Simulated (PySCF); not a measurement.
```xyz
17
charge 0, multiplicity 1
C     3.4067    0.0463    0.0308
C     2.1076   -0.0762   -0.2244
C     1.1291    0.9285    0.1285
C    -0.1798    0.8451   -0.1128
C    -0.8676   -0.2885   -0.8224
O    -2.2636   -0.1103   -0.9249
C    -2.9796   -0.5279    0.2089
H     3.8057    0.9190    0.5215
H     4.1159   -0.7164   -0.2408
H     1.7380   -0.9620   -0.7220
H     1.5198    1.8076    0.6250
H    -0.8358    1.6547    0.1757
H    -0.6449   -1.2475   -0.3285
H    -0.5073   -0.3468   -1.8563
H    -2.9032   -1.6156    0.3422
H    -2.6280   -0.0373    1.1236
H    -4.0199   -0.2606    0.0325
```

Geometry: an image of a reaction path computed with GFN2-xTB, not a minimum.

What structure does this define?

It has 17 atoms: 6 carbon, 10 hydrogen and 1 oxygen (C₆H₁₀O). As SMILES it reads `C=C/C=C\COC`. It has no ring. Among its groups: ether, alkene. Coordination: 4 C trigonal planar; 2 C tetrahedral; 1 O bent.

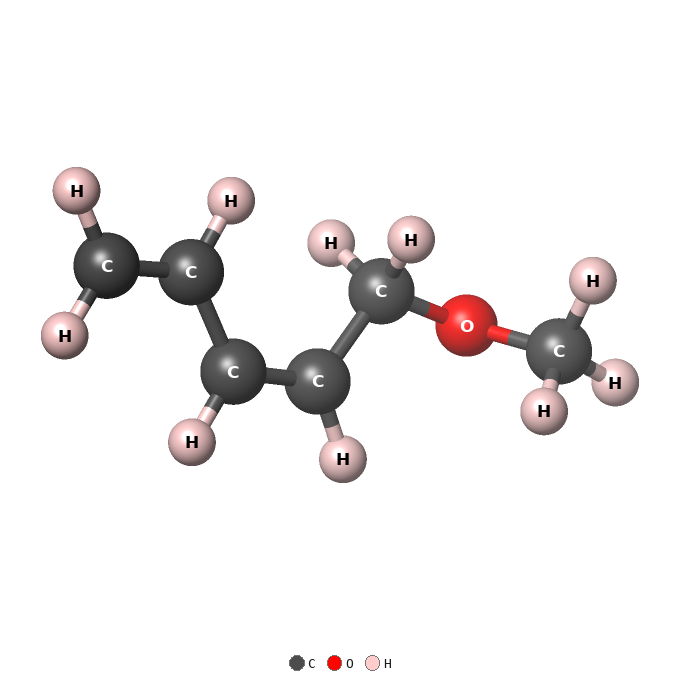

Timing: the PBE0/pcSseg-1 NMR shielding run behind this (17 atoms in its input) took 48 s of wall time on one thread (processor not recorded).
